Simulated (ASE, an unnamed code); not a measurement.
**Rock-salt NbC, an end member of the NbC–TaC series (64 atoms) in motion**

How do the atoms of rock-salt NbC, an end member of the NbC–TaC series (64 atoms) move, and what local order do they keep?

Method: Kohn-Sham DFT, PBE, PAW (set soft_2), plane waves, in the unnamed code.

**1. Set-up**

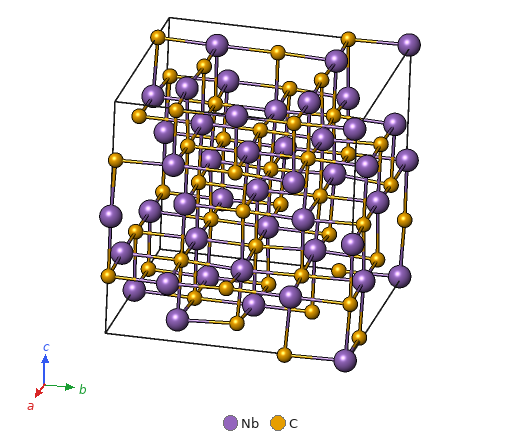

Start, viewed slightly off an axis; niobium purple, carbon orange. Some periodic images of atoms are drawn too.

The cell holds 64 atoms: 32 Nb and 32 C. Its edges and angles: a = 8.940 Å, b = 8.940 Å, c = 8.940 Å, α = 90.0°, β = 90.0°, γ = 90.0°. It derives from NbC (rock-salt), repeated 2×2×2. Rock-salt NbC, 2 x 2 x 2 conventional cells, 0 of 32 Nb sites given to Ta at random (x = 0.000), lattice by Vegard's rule (a = 4.47 Å); every coordinate displaced by a Gaussian of 0.05 Å.

**2. Dynamics at 300 K**

A Nosé–Hoover thermostat steers the temperature while disturbing the dynamics little. The time step is 1.0 fs.

Contents of input.yaml:

```yaml
crystal:
  lattice:
    - [8.94, 0.0, 0.0]
    - [0.0, 8.94, 0.0]
    - [0.0, 0.0, 8.94]
  atoms:
    - { symbol: Nb, position: [0.00079, 0.9917, 0.00206] }
    - { symbol: C, position: [0.2454, 0.00787, 0.0042] }
    - { symbol: Nb, position: [0.99612, 0.24707, 0.24269] }
    - { symbol: C, position: [0.2452, 0.25739, 0.24955] }
    [... 54 atom lines left out ...]
    - { symbol: Nb, position: [0.49934, 0.75722, 0.74668] }
    - { symbol: C, position: [0.74869, 0.75263, 0.75438] }
    - { symbol: Nb, position: [0.76076, 0.50755, 0.75688] }
    - { symbol: C, position: [0.50018, 0.49844, 0.75583] }
    - { symbol: Nb, position: [0.7574, 0.74431, 0.49249] }
    - { symbol: C, position: [0.49029, 0.75464, 0.49905] }
kpoints:
  mp_grid: { grid: [1, 1, 1] }
hamiltonian:
  xc: pbe
scf:
  occupations: { method: fermi_dirac, width: 0.025 }
output:
  forces: true
md:
  timestep: 1.0
  n_steps: 53
  ensemble: nvt_nose_hoover
  temperature: 300
  initial_velocities: maxwell_boltzmann
  seed: 9393
```

Command:

```bash
> dft run input.yaml --threads 8 --pin off --max-ram 15872MiB --backend cpu --events-out ev --progress --plain --runs-dir out
```

Wall time 89 s (8 threads of Arm Neoverse V2, shared host); peak memory 1.1 GiB; 11 min of CPU time.

The program notes that it switched symmetry off.

Rows from the run:

```
time (fs)  T (K)  potential (meV/atom)  conserved (meV/atom)
      0.0    300                   0.0                  0.00
      4.0    296                   0.5                  0.01
      7.0    308                  -1.0                  0.00
     11.0    338                  -4.9                 -0.01
     14.0    359                  -7.5                 -0.02
     18.0    368                  -8.7                 -0.02
     21.0    359                  -7.7                 -0.01
     25.0    340                  -5.2                  0.00
     28.0    330                  -4.0                  0.00
     32.0    332                  -4.4                  0.00
     35.0    341                  -5.8                 -0.01
     39.0    352                  -7.3                 -0.01
     42.0    351                  -7.3                 -0.01
     46.0    334                  -5.4                 -0.01
     49.0    313                  -2.9                 -0.01
     53.0    283                   0.8                  0.00
```

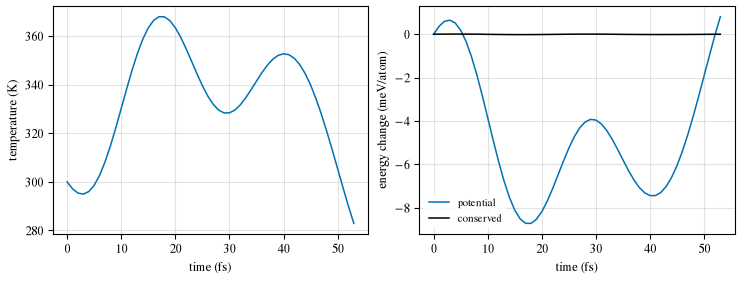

Temperature and energies against time.

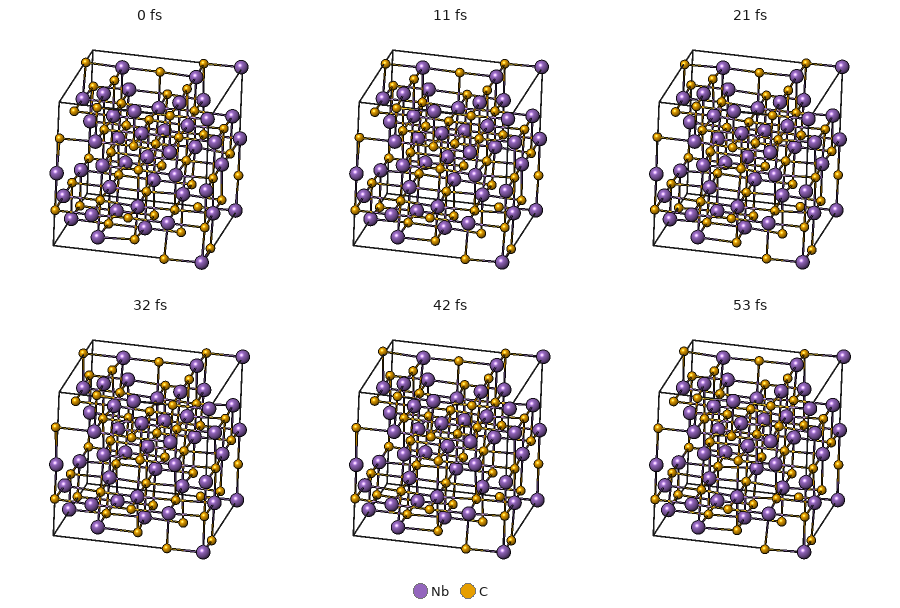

6 frames of the run.

Mean square displacement from the first frame to the last: Nb 0.018 Å², C 0.0091 Å².

Table of mean square displacement by time lag:

```csv
time lag (fs),C (Å²),Nb (Å²)
1.0,7.5e-5,8.3e-6
3.0,6.7e-4,7.5e-5
5.0,0.00184,2.1e-4
7.0,0.00354,4.1e-4
8.0,0.00456,5.4e-4
10.0,0.00691,8.4e-4
12.0,0.00954,0.00121
15.0,0.0138,0.00189
17.0,0.0166,0.00241
19.0,0.0193,0.00300
20.0,0.0205,0.00331
22.0,0.0227,0.00397
24.0,0.0245,0.00469
27.0,0.0262,0.00585
```

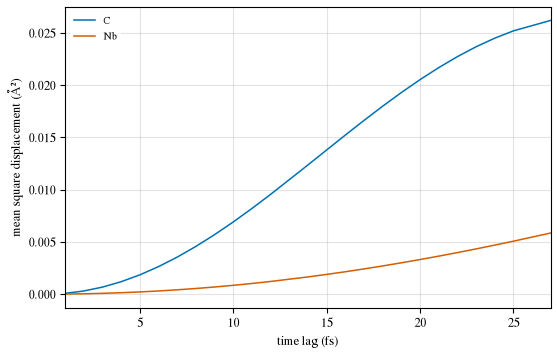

Mean square displacement, plotted against time lag.

Over the second half of 53 fs the temperature averages 331 K with swings of 19 K r.m.s. The conserved energy stays within 0.02 meV/atom. From first frame to last Nb has the largest mean square displacement, 0.018 Å² at the end; the farthest move is 0.26 Å. The run spans 0.05 ps, too short for its means to be equilibrium values.

**3. Distances and neighbours late in the run**

The g(r) is a mean over the second half; what follows it is taken at the last frame.

Density 7.80 g/cm³, 11.16 Å³ an atom.

Mean of 15 frames. g(r), total and by pair (bins of 0.2 Å):

```
r (Å)  total   C-C  C-Nb  Nb-Nb
 2.00   0.09  0.00  0.18   0.00
 2.20   4.32  0.00  8.65   0.00
 2.40   0.93  0.00  1.86   0.00
 2.60   0.00  0.00  0.00   0.00
 2.80   0.00  0.00  0.00   0.00
 3.00   1.10  2.29  0.00   2.09
 3.20   4.12  8.12  0.00   8.41
 3.40   0.11  0.27  0.00   0.18
 3.60   0.02  0.00  0.04   0.00
 3.80   1.55  0.00  3.10   0.00
 4.00   0.80  0.00  1.60   0.00
 4.20   0.01  0.01  0.00   0.04
 4.40   0.85  1.76  0.00   1.65
 4.60   0.47  0.90  0.00   0.98
 4.80   0.39  0.00  0.77   0.00
 5.00   3.54  0.00  7.08   0.00
 5.20   0.37  0.03  0.69   0.06
 5.40   2.22  4.46  0.00   4.42
 5.60   1.30  2.62  0.00   2.60
 5.80   0.01  0.00  0.00   0.04
 6.00   0.00  0.01  0.00   0.00
 6.20   0.48  1.01  0.00   0.93
 6.40   0.84  1.61  0.01   1.73
 6.60   1.42  0.04  2.82   0.01
 6.80   1.56  0.04  3.08   0.05
 7.00   1.41  2.86  0.02   2.74
 7.20   0.84  1.37  0.26   1.47
 7.40   1.59  0.00  3.19   0.00
```

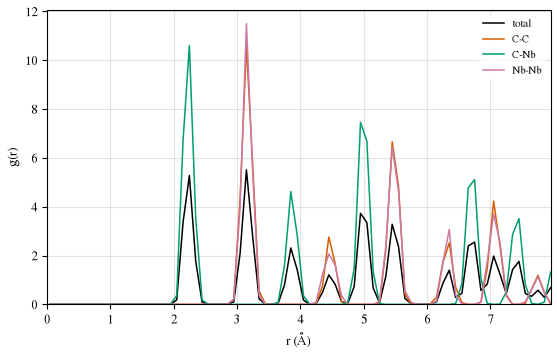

Pair distribution functions.

Bonds by pair of elements; cutoffs follow the first minimum of g(r), held within bounds set by covalent radii, and pairs that aren't listed don't count as bonded:

```
pair A-B  cutoff (Å)  bonds  mean length (Å)  spread (Å)  shortest (Å)  B about A  A about B
    C-Nb        2.81    192             2.24       0.073          2.04          6          6
```

How many atoms have how many bonded neighbours:

```csv
element,mean,6
C,6,32
Nb,6,32
```

Bond angles, per cent of each kind in bins of 5°:

```
angle (°)  C-Nb-C  Nb-C-Nb
    80–85     2.3      2.3
    85–90    40.0     39.4
    90–95    34.2     36.0
   95–100     3.5      2.3
  100–105     0.0      0.0
  105–110     0.0      0.0
  110–115     0.0      0.0
  115–120     0.0      0.0
  120–125     0.0      0.0
  125–130     0.0      0.0
  130–135     0.0      0.0
  135–140     0.0      0.0
  140–145     0.0      0.0
  145–150     0.0      0.0
  150–155     0.0      0.0
  155–160     0.0      0.0
  160–165     0.0      0.0
  165–170     0.2      0.0
  170–175     8.1      6.2
  175–180    11.7     13.8
```

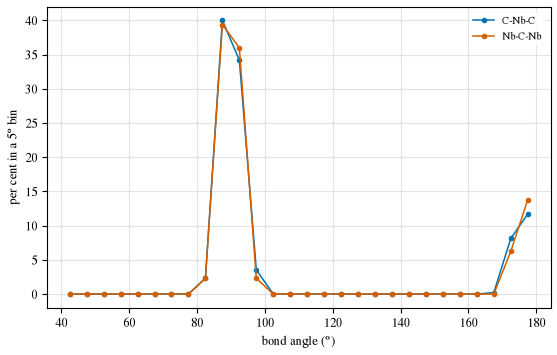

Distributions of the most common bond angles.

Bond angles (no mean is given where the spread exceeds 20°):

| angle | count | mean (°) | spread (°) |
| --- | --- | --- | --- |
| C-Nb-C | 480 | - | - |
| Nb-C-Nb | 480 | - | - |

First main peaks of g(r), for some of the pairs, lie near 3.16 Å (C-C), 2.23 Å (C-Nb) and 3.16 Å (Nb-Nb). With the cutoffs above, all C atoms have 6 and all Nb atoms have 6 bonded neighbours.

**4. Single point at the last frame**

The last frame is solved once more, with the analyses that the dynamics left out.

Contents of input.yaml:

```yaml
crystal:
  lattice:
    - [8.94, 0.0, 0.0]
    - [0.0, 8.94, 0.0]
    - [0.0, 0.0, 8.94]
  atoms:
    - { symbol: Nb, position: [0.012, 0.01008, 0.01158] }
    - { symbol: C, position: [0.25253, 0.99653, 0.01341] }
    - { symbol: Nb, position: [0.99809, 0.24696, 0.24821] }
    - { symbol: C, position: [0.25403, 0.25537, 0.24099] }
    [... 54 atom lines left out ...]
    - { symbol: Nb, position: [0.49894, 0.74776, 0.73991] }
    - { symbol: C, position: [0.74365, 0.75261, 0.7594] }
    - { symbol: Nb, position: [0.73959, 0.49939, 0.74869] }
    - { symbol: C, position: [0.49406, 0.5077, 0.759] }
    - { symbol: Nb, position: [0.75911, 0.74356, 0.49988] }
    - { symbol: C, position: [0.50185, 0.74535, 0.49916] }
kpoints:
  mp_grid: { grid: [2, 2, 2] }
hamiltonian:
  xc: pbe
scf:
  occupations: { method: fermi_dirac, width: 0.025 }
output:
  forces: true
  stress: true
  populations: true
  dos:
    method: { smearing: { sigma: 0.1 } }
    de: 0.1
    projected: { site_lists: { C: [C], Nb: [Nb] } }
  eigenvalues: true
  write_density: true
  write_potential: true
  volumetric_format: npy
  elf: true
```

It took 41 s on 8 threads; peak memory 7.8 GiB.

Numbers from this run:

* free energy: -153733.8970 eV
* free energy per atom: -2402.0921 eV/atom
* SCF cycles: 7
* pressure: 5.738 GPa
* r.m.s. force component: 0.6919 eV/Å
* longest force: 2.209 eV/Å
* Fermi energy: 18.54 eV
* levels partly filled by over 2 per cent: 20
* spilling of the projection: 0.00279

Length of the force by element:

```csv
element,coordination,atoms,mean length of the force (eV/Å),spread,least,most
C,all,32,1.20,0.447,0.289,2.21
Nb,all,32,0.959,0.557,0.188,2.17
```

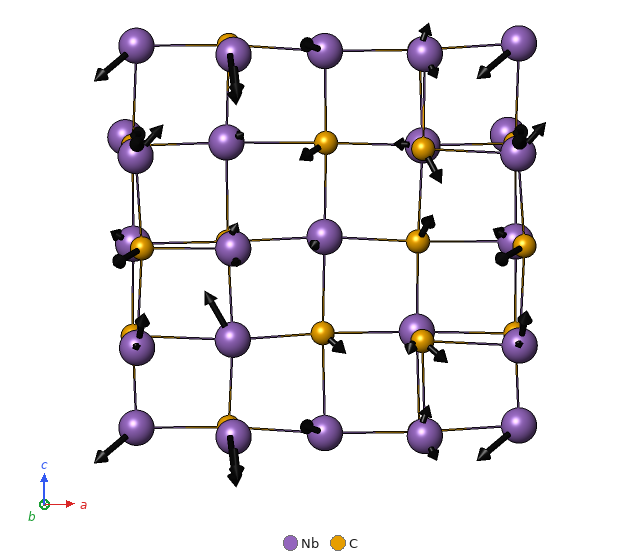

Forces as arrows; the longest in the cell is 2.21 eV/Å. Drawn is a slice 4 Å thick, seen along the normal of the ac plane.

Löwdin charges by element (they lack the spilled electrons, 0.024 e an atom on average):

| element | coordination | atoms | mean charge (e) | spread | least | most |
| --- | --- | --- | --- | --- | --- | --- |
| C | all | 32 | -0.647 | 0.0165 | -0.678 | -0.613 |
| Nb | all | 32 | 0.695 | 0.0169 | 0.668 | 0.726 |

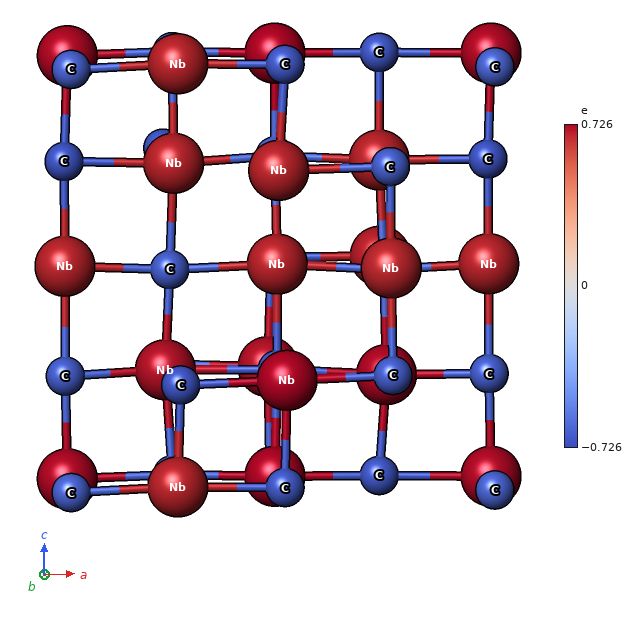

Atoms coloured by Löwdin charge. Drawn is a slice 4 Å thick, seen along the normal of the ac plane.

States in the cell by windows of 1 eV, zero at the Fermi level; the larger projections on atomic orbitals stand beside the total:

```
from (eV)  to (eV)  total  Nb d   C p  Nb s   C s
      -18      -14    0.0   0.0   0.0   0.0   0.0
      -14      -13    0.2   0.0   0.0   0.2   0.1
      -13      -12    4.6   0.1   0.1   2.5   1.8
      -12      -11   27.2   8.1   0.3   4.1  13.9
      -11      -10   30.7   7.8   0.4   2.2  19.1
      -10       -9    1.3   0.0   0.0   0.0   1.1
       -9       -8    0.0   0.0   0.0   0.0   0.0
       -8       -7    1.0   0.4   0.4   0.2   0.0
       -7       -6   14.7   6.3   6.3   1.6   0.3
       -6       -5   29.5  12.1  13.9   2.3   0.6
       -5       -4   71.9  34.1  33.7   1.0   1.1
       -4       -3   58.4  28.7  27.4   0.3   0.7
       -3       -2    9.8   5.3   4.2   0.1   0.1
       -2       -1   11.4   5.2   5.8   0.0   0.0
       -1        0   27.9  17.0   9.7   0.2   0.4
        0        1   18.4  15.2   2.5   0.1   0.3
        1        2   44.8  34.0   8.7   0.5   0.8
```

The stored curve holds about 289 of the 544 electrons; the rest, give or take the few that broadening carries across the Fermi level, lie in deeper levels below its range.

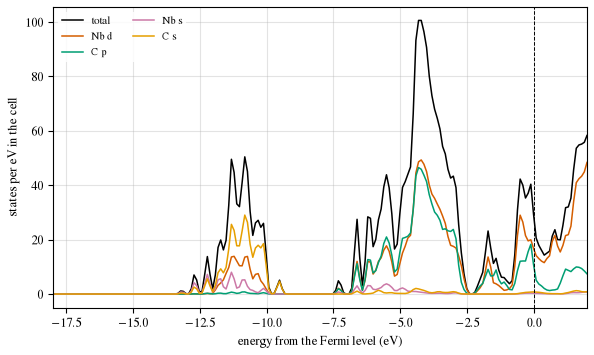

Total and projected density of states, with the broadening of the input.

The levels nearest the highest filled one (over half full), pooled over k-points and spins:

```csv
level less the highest filled one (eV),occupation
-0.044,1.83
-0.0256,1.68
-0.0199,1.62
-0.018,1.59
-0.0078,1.45
0,1.31
0.022,0.883
0.0299,0.732
0.0373,0.601
0.0519,0.386
0.0699,0.209
0.0738,0.181
```

Mean Löwdin charges: C -0.65, Nb +0.69 e. Within 0.4 eV of the Fermi level the largest share is Nb d (62 % of the projected weight).

**5. Outcome**

```json
{"mean temperature, second half": "331.5 K", "temperature swing, second half": "18.82 K", "slope of the conserved energy against time, by least squares": "-0.1521 meV/atom/ps", "free energy per atom": "-2402.0921 eV/atom", "density": "7.803 g/cm³", "pressure": "5.738 GPa", "r.m.s. force component": "0.6919 eV/Å", "wall time of the 3 DFT runs, those left out included": "2.8 min"}
```

Over the second half of 53 fs the temperature averages 331 K with swings of 19 K r.m.s. The conserved energy stays within 0.02 meV/atom. The run spans 0.05 ps, too short for its means to be equilibrium values. With the cutoffs above, all C atoms have 6 and all Nb atoms have 6 bonded neighbours. 20 levels are partly filled, by over 2 % (on the run's k-points): no clear gap opens at this level.

What to keep in mind: The dynamics ran on a 1×1×1 mesh and the single point on 2×2×2, so their forces and energies differ by that too. The pressure of 5.7 GPa is that of one thermal frame at a volume set beforehand, without the kinetic term.

[Logs are printed without paths, hosts, clocks, repeated set-up lines and the standing remarks that a program may print on its own settings, such as how far it seeks lower states.]

[Hosts, paths, dates, database ids (printed as entryN), source tags and the programs' standing remarks are cut or masked in the printed files.]
